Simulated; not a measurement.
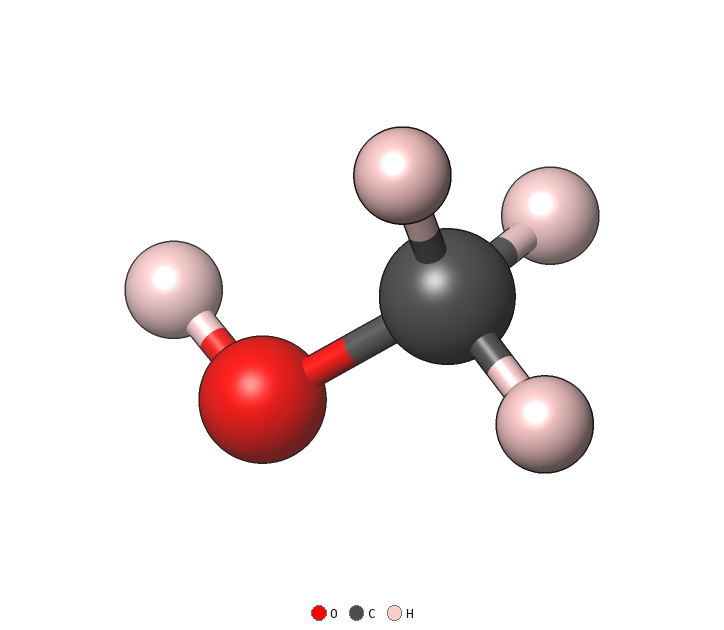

The picture comes from a calculation with the program.

Every bond is drawn as one stick, whatever its order.

### Give the formula.

CH4O, 6 atoms: 1 carbon, 4 hydrogen and 1 oxygen.

### How many bonds of each kind are drawn?

3 C–H, 1 C–O, 1 O–H. Sticks follow a distance rule.

### How many sets of symmetry-equivalent atoms are there?

5: 1 O, 1 C, 1 H, 1 H, 2 H.

Cost: the PBE0-D4/def2-TZVP relaxation behind this (6 atoms in its input) took 2.6 s of wall time on 4 threads of Arm Neoverse V1. The host was shared with other jobs. The program was a development build.
